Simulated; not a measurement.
```sh
dft run in.yaml --threads 2 --pin off --events-out ev --progress --plain --max-ram 4352MiB
```

```yaml
crystal:
  periodic: [false, false, false]
  atoms:
    - {symbol: C, position_ang: [-0.856245, -0.949946, -0.151737]}
    - {symbol: Si, position_ang: [0.369317, 0.157594, 0.103021]}
    - {symbol: F, position_ang: [0.644970, 1.790126, -0.048177]}
    - {symbol: H, position_ang: [-1.859158, -0.733303, -0.528300]}
    - {symbol: H, position_ang: [1.701115, -0.264473, 0.625193]}
basis:
  gaussian: {orbitals: "def2-TZVPPD.json"}
total_charge: -1
hamiltonian: {xc: {name: wB97M-V}}
```

Work out the structure from the coordinates.

It has 5 atoms: 1 carbon, 2 hydrogen, 1 fluorine and 1 silicon (CH₂FSi⁻). The point group is Cs. All atoms lie on one plane. Coordination: 1 C bent; 1 Si trigonal planar.

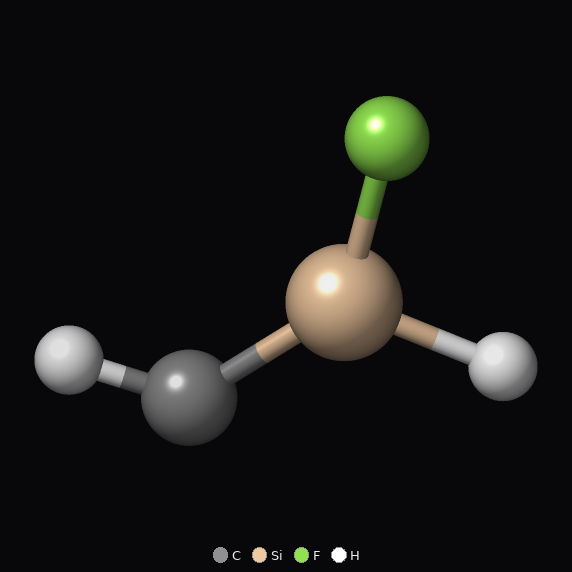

Cost: the wB97M-V/def2-TZVPPD run behind this (5 atoms in its input) needed 6.5 s of wall time on 2 threads of Arm Neoverse V1. The host was shared with other jobs. The program was a development build.
